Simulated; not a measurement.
# Vibrations at V_Al-H4 in AlAs (F-43m)

Aim: the vibrational modes that V_Al-H4 brings to AlAs (F-43m) at charge +1. Model: a cell of 64 host atoms with 1 Al taken out and 4 H put in, relaxed beforehand.

Method: plane-wave PAW DFT, LDA; finite-displacement force constants among the atoms nearest to a defect, the others at rest.

### 1. The starting structure

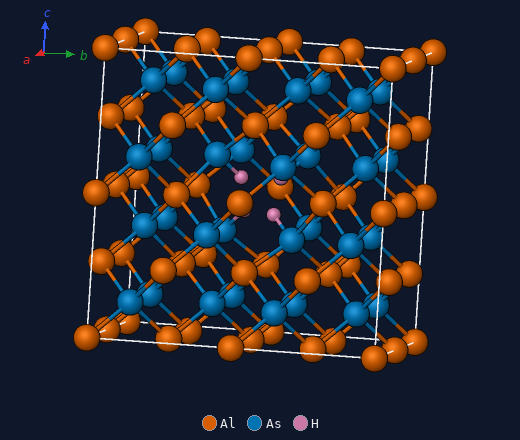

The starting structure, seen slightly off an axis (aluminium orange, arsenic blue, hydrogen pink). Bonds to atoms that aren't drawn are left out. Some periodic images of atoms are drawn too.

The cell holds 67 atoms: 31 Al, 32 As and 4 H. Cell: a = 11.258 Å, b = 11.258 Å, c = 11.258 Å, α = 90.0°, β = 90.0°, γ = 90.0°. It derives from AlAs (space group F-43m). Nearest the centre at fractional (0.500, 0.500, 0.500): H67 at 1.18 Å, H65 at 1.18 Å, H66 at 1.18 Å, H64 at 1.18 Å, As53 at 2.69 Å, As31 at 2.69 Å, As46 at 2.69 Å, As8 at 2.70 Å. The cell carries charge +1.

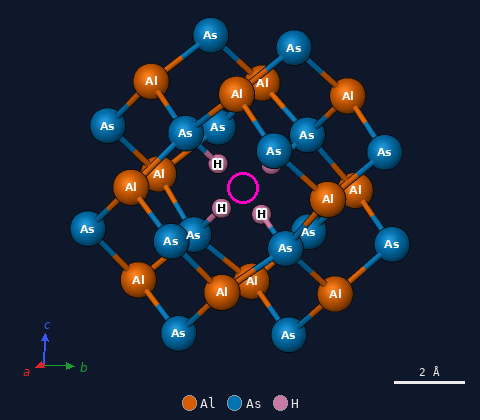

The atoms within 5 Å of the centre. A ring marks the centre wherever it is empty.

The cell's shortest repeat is 11.3 Å.

### 2. Vibrational modes, charge +1

Displacing only the atoms next to the defect is far cheaper than the whole cell and serves for modes that stay there; each atom costs up to six self-consistent solves.

The 14 atoms nearest to the defect's starting centre are displaced in turn, the others stay at rest.

The choice cuts a shell of neighbours at 4.05 Å, so modes on the outermost atoms depend on the cut, which can also split degenerate modes.

Input file phon.qp1/input.yaml:

```yaml
crystal:
  lattice:
    - [11.25805814, 0.0, 0.0]
    - [0.0, 0.0, -11.25805814]
    - [0.0, 11.25805814, 0.0]
  atoms:
    - { symbol: Al, position: [-0.00034078428, -0.00028893513, -7.630756e-05] }
    - { symbol: Al, position: [-0.00036657278, 0.2491145953, 0.24936174488] }
    - { symbol: Al, position: [0.24927675469, -0.00045731306, 0.24940667515] }
    - { symbol: Al, position: [0.24936021544, 0.24923838903, -0.00045125201] }
    - { symbol: As, position: [0.12338437826, 0.12325327709, 0.37410707832] }
    - { symbol: As, position: [0.12347166189, 0.37373179646, 0.12354686824] }
    - { symbol: As, position: [0.37386921072, 0.12360743907, 0.12368369797] }
    - { symbol: As, position: [0.36173935431, 0.36162016297, 0.3618933443] }
    - { symbol: Al, position: [-0.00041933233, -0.00032653536, 0.50000042567] }
    - { symbol: Al, position: [1.383567e-05, 0.24935347992, 0.75028315392] }
    - { symbol: Al, position: [0.24909376976, -0.0002487528, 0.75047717182] }
    - { symbol: Al, position: [0.2453281988, 0.24505274486, 0.50261488087] }
    - { symbol: As, position: [0.12454437571, 0.12464885482, 0.8749971017] }
    - { symbol: As, position: [0.1241328385, 0.37456287779, 0.62492818649] }
    - { symbol: As, position: [0.37444683285, 0.12381339143, 0.62522044788] }
    - { symbol: As, position: [0.37467726004, 0.37453884466, 0.87547438379] }
    - { symbol: Al, position: [-0.00024434859, 0.49970199269, -5.554648e-05] }
    - { symbol: Al, position: [3.288218e-05, 0.75024823507, 0.24934904106] }
    - { symbol: Al, position: [0.24508019206, 0.50232574159, 0.24556666533] }
    - { symbol: Al, position: [0.24934405043, 0.75010161927, 7.258142e-05] }
    - { symbol: As, position: [0.12387607375, 0.62486377909, 0.37479002736] }
    - { symbol: As, position: [0.12474506673, 0.87486369869, 0.12470817603] }
    - { symbol: As, position: [0.37440462236, 0.62472289107, 0.12429080493] }
    - { symbol: As, position: [0.3746703908, 0.87542026155, 0.37458770938] }
    - { symbol: Al, position: [-0.000359775, 0.49968064793, 0.49996463824] }
    - { symbol: Al, position: [-0.00039594247, 0.75003052862, 0.75033750017] }
    - { symbol: Al, position: [0.2453521169, 0.49697039206, 0.75426729373] }
    - { symbol: Al, position: [0.24530189221, 0.75424983319, 0.49697924453] }
    - { symbol: As, position: [0.12352163339, 0.62547147898, 0.87617040444] }
    - { symbol: As, position: [0.12340478505, 0.8759053156, 0.62570901484] }
    - { symbol: As, position: [0.36177435947, 0.63788542614, 0.6378433721] }
    - { symbol: As, position: [0.3739029297, 0.87604645731, 0.87629643876] }
    - { symbol: Al, position: [0.49966153411, -0.00026662451, 8.846561e-05] }
    - { symbol: Al, position: [0.50263467985, 0.24537950604, 0.24533824487] }
    - { symbol: Al, position: [0.75006663183, -0.0002317209, 0.24951431234] }
    - { symbol: Al, position: [0.7502628271, 0.24911833879, 5.6379e-05] }
    - { symbol: As, position: [0.62478894984, 0.12394140603, 0.3747355266] }
    - { symbol: As, position: [0.62501499626, 0.37461332823, 0.12399233758] }
    - { symbol: As, position: [0.87473966069, 0.12446774948, 0.12491593149] }
    - { symbol: As, position: [0.87556165011, 0.37450141912, 0.37458309129] }
    - { symbol: Al, position: [0.49961504525, -0.00029453252, 0.49995892632] }
    - { symbol: Al, position: [0.49705846875, 0.24504391419, 0.75440393251] }
    - { symbol: Al, position: [0.75024264269, -0.00048367614, 0.75033518711] }
    - { symbol: Al, position: [0.75417881495, 0.24528578567, 0.49695825345] }
    - { symbol: As, position: [0.62563207323, 0.12324912318, 0.87626789591] }
    - { symbol: As, position: [0.63771945485, 0.36157320034, 0.63792368999] }
    - { symbol: As, position: [0.87596166118, 0.1235851978, 0.62574820196] }
    - { symbol: As, position: [0.87608383912, 0.37379863993, 0.87622972916] }
    - { symbol: Al, position: [0.49961420821, 0.49972452014, -7.593852e-05] }
    - { symbol: Al, position: [0.49701347915, 0.75400321037, 0.24533814381] }
    - { symbol: Al, position: [0.75435920277, 0.49695800516, 0.24527424757] }
    - { symbol: Al, position: [0.75023238978, 0.75019450263, -0.00042516418] }
    - { symbol: As, position: [0.63784649487, 0.63759489932, 0.36183041961] }
    - { symbol: As, position: [0.62560227375, 0.8758488991, 0.12357684635] }
    - { symbol: As, position: [0.87609170609, 0.6257191977, 0.12354235249] }
    - { symbol: As, position: [0.87600331293, 0.87589421755, 0.37402114239] }
    - { symbol: Al, position: [0.5025269131, 0.75432870789, 0.75436264098] }
    - { symbol: Al, position: [0.75407772133, 0.5023425335, 0.75454729696] }
    - { symbol: Al, position: [0.75426013136, 0.75407363548, 0.50265403456] }
    - { symbol: As, position: [0.62477103326, 0.62488919165, 0.87563161908] }
    - { symbol: As, position: [0.62497834858, 0.87546922312, 0.62495659453] }
    - { symbol: As, position: [0.87535233067, 0.62470292893, 0.62520813803] }
    - { symbol: As, position: [0.87492026118, 0.87477987241, 0.87487304452] }
    - { symbol: H, position: [0.43921345495, 0.43934761723, 0.43954268312] }
    - { symbol: H, position: [0.43951132106, 0.56037550727, 0.5602287375] }
    - { symbol: H, position: [0.55988838039, 0.43937571297, 0.56069535722] }
    - { symbol: H, position: [0.56032677764, 0.55981007367, 0.43936435873] }
  host:
    repeats: [2, 2, 2]
    atoms:
      - { symbol: Al, position: [0.0, 0.0, 0.0] }
      - { symbol: Al, position: [0.0, 0.5, 0.5] }
      # ... 6 more atoms of the perfect host
total_charge: 1
basis:
  ecutwfc: 420
  xc_grid: 2
hamiltonian:
  xc: lda
kpoints:
  mp_grid: { grid: [1, 1, 1] }
scf:
  occupations: { method: fermi_dirac, width: 0.01 }
  max_iter: 80
output: {}
checkpoint:
  read: "../qp1.relax_smeared.run"
  write: "../phon.qp1.run"
  compress: false
  write_wavefunctions: false
  write_every: 100000
phonons:
  supercell: [1, 1, 1]
  displaced_sites: [7, 26, 30, 43, 45, 49, 52, 56, 57, 58, 63, 64, 65, 66]
```

On the command line:

```bash
$ dft run input.yaml --threads 4 --pin off --max-ram 14131MiB --backend cpu --events-out ev --progress --plain --runs-dir out
```

Numbers of over 12 decimals in the logs are rounded to 6 here.

What it wrote:

```text
[... repeated set-up lines and file paths are left out, and long positions are rounded to six places ...]
Engine: dft, aarch64-unknown-linux-gnu
Pseudopotentials: kind: paw
Pseudopotential: Al, paw, valence charge 3, recommended cutoff 420 eV (normal), Al.paw
Pseudopotential: As, paw, valence charge 15, recommended cutoff 420 eV (normal), As.paw
Pseudopotential: H, paw, valence charge 1, recommended cutoff 420 eV (normal), H.paw
Functional definition: SPW92
  exchange = slater_x
  correlation = pw_c
Crystal: 67 atoms, lattice volume = 1426.890 Å³
Basis set: ecut = 420 eV, 27825 PW (Γ), exchange–correlation on 160×160×160 points (8 copies of the dense FFT grid, shifted against one another)
Bands: 355, of which v1, the nominal top of the filled ones, is band 288 counted from 1 (287 counted from 0)
Symmetry: 1 space group operations
k-points: 1
Non-local potential: Al, projectors of the file, l = 0: 2, l = 1: 2, l = 2: 1
Non-local potential: As, projectors of the file, l = 0: 2, l = 1: 2, l = 2: 3, l = 3: 1
Non-local potential: H, projectors of the file, l = 0: 2, l = 1: 1
PAW form: soft (Blöchl's): semilocal exchange-correlation on the pseudo side does not see the compensation charge
PAW frozen core: Al, regenerated for the run's functional, and the local potential with it (the file was generated under x = pbe(κ = 0.804, μ = 0.219515), c = pbe(β = 0.066725))
PAW frozen core: As, regenerated for the run's functional, and the local potential with it (the file was generated under x = pbe(κ = 0.804, μ = 0.219515), c = pbe(β = 0.066725))
PAW one-centre angular grid: Al, 110 points (default); XC on 64 Gauss nodes
PAW one-centre angular grid: As, 590 points (default); XC on 64 Gauss nodes
PAW one-centre angular grid: H, 110 points (default); XC on 64 Gauss nodes
Initial density: read from a saved state, or passed on in memory by an earlier SCF of this step, an earlier step, the calling program or the single point that the run made first
Initial wavefunctions: those read from a saved state, or passed on in memory by an earlier step or the calling program
Functional: x = slater, c = lda
iter 1 solved again at ethr=1.50e-12 eV; its pass at ethr=3.10e-3 eV (dr2=8.65e-9 eV) is discarded
SCF iter   1: F=—  HF=-168750.042989 eV  |F-HF|=—  |Δ(HF+E_count)|=         —  Δρ=5.62e-7  dr2=8.65e-9  ethr=1.50e-12  ⟨swp⟩=2.0  Hψ=1117  notcnv=0
preconditioner: auto → Resta (q_TF=auto, 2.345 Å⁻¹)  ε∞=4.3  [insulator: Δε(μ)=1.413 eV  Ē_g=8.638 eV  σ=0.010 eV  W_gap=1.00  n_scr=304 (ndim 8)  ℏωp=15.7 eV  f_vac=0.009  D(μ)=0.00/eV (n_scr^D=0)  ε∞_Penn≈4.3]
SCF iter   2: F=—  HF=-168750.042989 eV  |F-HF|=—  |Δ(HF+E_count)|=  6.40e-10  Δρ=3.83e-7  dr2=4.09e-9  ethr=1.50e-12  ⟨swp⟩=1.0  Hψ=355  notcnv=0
SCF iter   3: F=—  HF=-168750.042989 eV  |F-HF|=—  |Δ(HF+E_count)|=  7.57e-10  Δρ=1.19e-7  dr2=1.47e-10  ethr=1.00e-12  ⟨swp⟩=2.0  Hψ=437  notcnv=0
SCF iter   4: F=-168750.042989 eV  HF=-168750.042989 eV  |F-HF|=1.75e-10  |Δ(HF+E_count)|=  2.91e-11  Δρ=5.20e-8  dr2=2.38e-11  ethr=1.00e-12  ⟨swp⟩=4.0  Hψ=1004  notcnv=0
SCF 1 converged in 4 iterations: F = -168750.042989 eV  dr2 = 2.38e-11
[...]
SCF 2 converged in 8 iterations: F = -168750.042945 eV  dr2 = 5.93e-13
[...]
SCF 3 converged in 3 iterations: F = -168750.042968 eV  dr2 = 1.91e-12
[...]
SCF 4 converged in 8 iterations: F = -168750.042966 eV  dr2 = 5.86e-13
[...]
SCF 5 converged in 3 iterations: F = -168750.042948 eV  dr2 = 1.88e-12
[...]
SCF 6 converged in 7 iterations: F = -168750.042947 eV  dr2 = 5.38e-12
[...]
SCF 7 converged in 3 iterations: F = -168750.042961 eV  dr2 = 2.23e-12
[...]
SCF 8 converged in 8 iterations: F = -168750.042957 eV  dr2 = 4.87e-13
[...]
SCF 9 converged in 3 iterations: F = -168750.042932 eV  dr2 = 2.23e-12
[...]
SCF 10 converged in 8 iterations: F = -168750.042951 eV  dr2 = 4.96e-13
[...]
SCF 11 converged in 3 iterations: F = -168750.042937 eV  dr2 = 2.17e-12
[...]
SCF 12 converged in 8 iterations: F = -168750.042935 eV  dr2 = 4.66e-13
[...]
SCF 13 converged in 3 iterations: F = -168750.042953 eV  dr2 = 2.02e-12
[...]
SCF 14 converged in 8 iterations: F = -168750.042947 eV  dr2 = 5.08e-13
[...]
SCF 81 converged in 3 iterations: F = -168750.042945 eV  dr2 = 1.94e-12
[...]
SCF 82 converged in 7 iterations: F = -168750.042952 eV  dr2 = 5.35e-12
[...]
SCF 83 converged in 3 iterations: F = -168750.042957 eV  dr2 = 2.34e-12
[...]
SCF 84 converged in 8 iterations: F = -168750.042948 eV  dr2 = 5.71e-13
[...]
SCF 85 converged in 3 iterations: F = -168750.042966 eV  dr2 = 1.99e-12
SCF converged after 4 iterations
Free energy (F): -168750.042989 eV
Harris-Foulkes:  -168750.042989 eV  (|F-HF|=1.75e-10)
Internal energy: -168750.042989 eV  (E = F + TS)
E sigma→0 (E₀):  -168750.042989 eV
Fermi energy:    6.914091 eV
--- Per-component energies (eV) ---
  E_band       = -8657.293341
  E_kinetic    = 4128.293135
  E_local      = -67833.747628  (includes V_loc(G=0)·N_el)
  E_nonlocal   = -20935.740149
  E_hartree    = 36195.446235
  E_xc         = -3786.138949
  E_vxc        = -3508.812988  (∫ρ·V_xc dr)
  E_paw        = -69882.854492  (= ΣΔE_a)
  E_vpaw       = 7101.827551  (= ΣTr[D̂ρ^β])
  E_aug_tail   = -0.004272  (compensation charges beyond the density's cutoff)
  E_ewald      = -46703.431444
  E_core_change = 68.134574  (= ΣΔE_core)
  E_smearing   = -0.000000  (= −TS)
  E_closure    = 0.000000  (closes the sum)
  E_deformation_potential = 13.072378  (in the stress; not in F)
  Σ components = -168750.042989   (vs F -168750.042989, Δ=0.00e0)
--- Forces (eV/Å), atoms counted from 1 ---
  atom   1  Al     0.00225763    -0.00217781     0.00045506
  atom   2  Al    -0.00062837    -0.00267241     0.00745350
  [... 5 atoms left out ...]
  atom   8  As     0.00495063     0.00282741    -0.00358513
  [... 22 atoms left out ...]
  atom  31  As     0.00108325    -0.00207695     0.00421788
  [... 14 atoms left out ...]
  atom  46  As    -0.00131852    -0.00374558    -0.00611247
  [... 6 atoms left out ...]
  atom  53  As    -0.00380506     0.00251281     0.00176375
  [... 4 atoms left out ...]
  atom  58  Al     0.00726049     0.00235190     0.00378496
  atom  59  Al     0.00473171    -0.00111665    -0.00348897
  [... 4 atoms left out ...]
  atom  64  H      0.00049912     0.00202137    -0.00076767
  atom  65  H      0.00070293    -0.00045405     0.00093663
  atom  66  H     -0.00018401    -0.00188033     0.00064146
  atom  67  H     -0.00219422     0.00194108     0.00193204
  max |Σ_I F_I| component: 9.28e-8 eV/Å
--- Band table (eV) ---
  k-point 0: bands = ["-28.6792", "-28.6787", "-28.6784", "-28.6783", [... 347 left out ...] "11.9216", "11.9224", "11.9361", "11.9364"]
--- Phonons: 84 displaced members + reference (amplitude 0.0025 Å, Σ member SCF iterations 447) ---
  symmetry images taken by strict's conditions (phonons.symmetry_images: auto; settled by no image being taken that strict refuses)
  force constants formed among 14 of 67 sites (As 7, Al 26, As 30, Al 43, As 45, Al 49, As 52, Al 56, Al 57, Al 58, H 63, H 64, H 65, H 66); the other 53 at rest. The modes move the named sites alone.
  the frequencies, the zero-point energy and the sums are of the block with the acoustic sum rule laid on its rows. Row sums over every site: 7.0e-5 eV/Å² at the most
  transpose residual: 2.9e-5 eV/Å²
  largest component of a force at the reference: 7.3e-3 eV/Å on a named site, 9.7e-3 eV/Å on a site at rest
  frequencies among the named sites at Γ of the cell (cm⁻¹): 110.79 110.85 117.91 120.38 120.39 123.67 137.16 175.01 176.61 176.65 193.97 194.00 305.98 308.99 309.09 316.40 321.90 322.03 322.80 322.89 327.94 333.24 333.31 335.05 342.59 343.80 343.86 350.91 [...]
  unstable modes among the named sites: 0
  frequencies as built, with no sum rule (cm⁻¹): 110.79 110.85 117.91 120.38 120.39 123.67 137.16 175.01 176.61 176.65 193.97 194.00 305.98 308.99 309.09 316.40 321.90 322.03 322.80 322.89 327.94 333.24 333.31 335.05 342.59 343.80 343.86 350.90 351.68 351.72 [...]
  zero-point energy: 1.261687 eV/cell   skipped modes (ω ≤ 0): 0
  not written: the harmonic force-constant file, the file of eigenvectors (these modes' are written with the force constants), the density of states and the dispersion, which are of every site
```

Elapsed: 11 min, on 4 threads of Arm Neoverse V2, shared host; peak memory 1.7 GiB; 44 min of CPU time.

The column dr2 measures how far the density is from self-consistency, as an energy; F and HF (Harris–Foulkes) agree once it is small.

Frequencies (cm⁻¹): 111, 111, 118, 120, 120, 124, 137, 175, 177, 177, 194, 194, 306, 309, 309, 316, 322, 322, 323, 323, 328, 333, 333, 335, 343, 344, 344, 351, 352, 352, 478, 478, 479, 508, 508, 531, 531, 535, 2146, 2146, 2147, 2164.

The highest modes, neighbours within 0.3 cm⁻¹ together, with the atoms that hold the largest share of the mass-weighted motion:

```csv
mode (cm⁻¹),modes,mostly on,share
2164,1,4 H atoms,0.99
2147,1,2 H atoms,0.96
2146,2,4 H atoms,0.99
535,1,3 H atoms,0.93
531,2,4 H atoms,0.96
508,2,4 H atoms,0.94
479,1,3 H atoms,0.92
478,2,4 H atoms,0.93
```

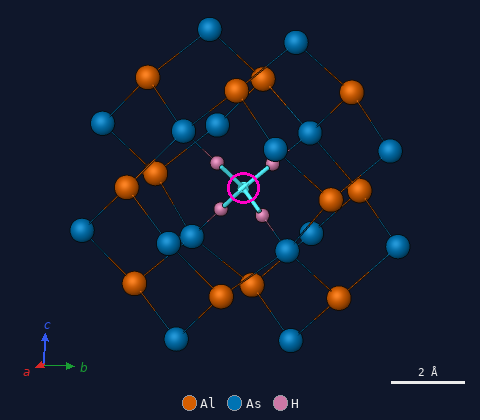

Displacements in the mode at 2164 cm⁻¹; arrows are exaggerated. A ring marks the centre wherever it is empty.

### 3. What came out

| Property | Result |
| --- | --- |
| atoms displaced | 14 |
| highest modes | 2164, 2147, 2146 (2 modes), 535 cm⁻¹ |
| highest mode lies on | 4 H atoms, share 0.99 |

In words: The highest mode among the displaced atoms lies at 2164 cm⁻¹, with a share of 0.99 on 4 H atoms. More than 3 % above the host's highest zone-centre mode (394 cm⁻¹, from a linear-response run of the host's unit cell, which may be at another functional or a lower cutoff, so it is good to some per cent) lie 2164 cm⁻¹ (4 H atoms), 2147 cm⁻¹ (2 H atoms), 2146 cm⁻¹ (2 modes, 4 H atoms), 535 cm⁻¹ (3 H atoms), 531 cm⁻¹ (2 modes, 4 H atoms), 508 cm⁻¹ (2 modes, 4 H atoms) and 3 more. A mode above the host's spectrum can't spread into the crystal, and holding atoms can only lower the highest mode, so that one is local unless the host has higher modes off the zone centre. In the relaxed cell the nearest neighbours of H67 are As53 at 1.51 Å, H64 at 1.92 Å and H65 at 1.92 Å. Deuterium moves the 2147 cm⁻¹ mode to 1531 cm⁻¹, a ratio of 1.402 against √2 = 1.414 for a hydrogen on a fixed wall. These values are harmonic: anharmonicity lowers a free stretch of hydrogen by some per cent, and for hydrogen in a short hydrogen bond or a bridge it is much larger. Limits: harmonic modes at zero temperature, the far atoms held, one cell of 67 atoms sampled at the zone centre, and LDA's own bond lengths, which move frequencies by a few per cent.

[Logs are printed without paths, hosts, clocks, repeated set-up lines and the standing remarks that a program may print on its own settings, such as how far it seeks lower states.]

[Hosts, paths, dates, database ids (printed as entryN), source tags and the programs' standing remarks are cut or masked in the printed files.]

[For some hosts the program warned that the k-mesh of the response run may be too coarse for force constants and the static dielectric constant; such warnings are not shown here.]
